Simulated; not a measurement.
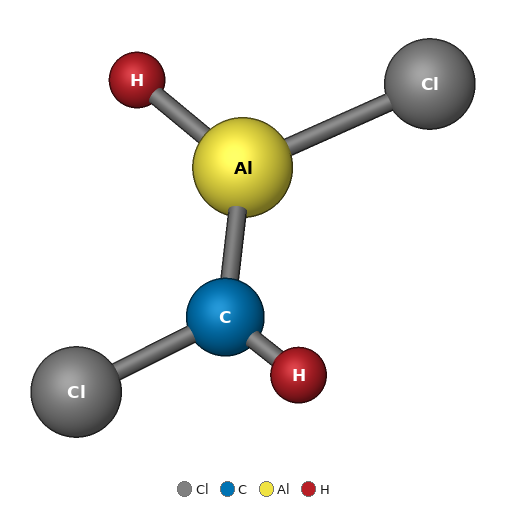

Charge −1, singlet. The geometry was computed by an optimisation with PBE0-D4/def2-TZVPD. No frequency run is at hand to confirm it as a minimum. Level of theory: RHF-CCSD(T), frozen core/def2-TZVPPD.

Computed properties:

The species is CH2AlCl2(-).
- T1 diagnostic: 0.013

Timing: the CCSD(T)/def2-TZVPPD run behind this (6 atoms in its input) took 87 s on 2 threads of Arm Neoverse V1. The host was shared with other jobs. The program was a development build.
